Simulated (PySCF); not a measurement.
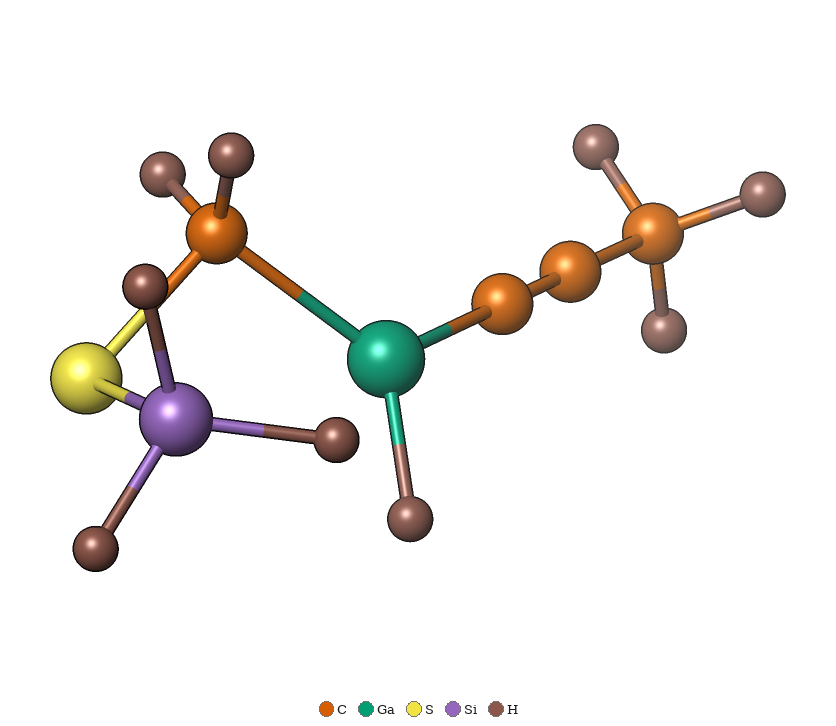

The geometry was computed by an optimisation with GFN2-xTB. No frequency run is at hand to confirm it as a minimum. Properties computed with CAM-B3LYP/def2-SVPD, gas phase (PySCF 2.14.0). Excitations: vertical, linear response.

### What is the LUMO energy (Kohn–Sham orbital)?

−0.61 eV.

### Estimate the lowest vertical singlet excitation.

4.29 eV.

### What is the HOMO energy (Kohn–Sham orbital)?

−7.79 eV.

### What is the brightest of the 8 lowest singlets?

5.38 eV.

The geometry is semi-empirical. Around Ga, Si such bond lengths and angles can be off by a tenth of an ångström or more and by several degrees, and values that hang on the shape move with them.

Timing: the TDDFT CAM-B3LYP/def2-SVPD run behind this (16 atoms in its input) needed 51 s of wall time on one thread of Arm Neoverse V2, with a peak memory of 1.2 GiB. The host was shared with other jobs, which can slow a run.
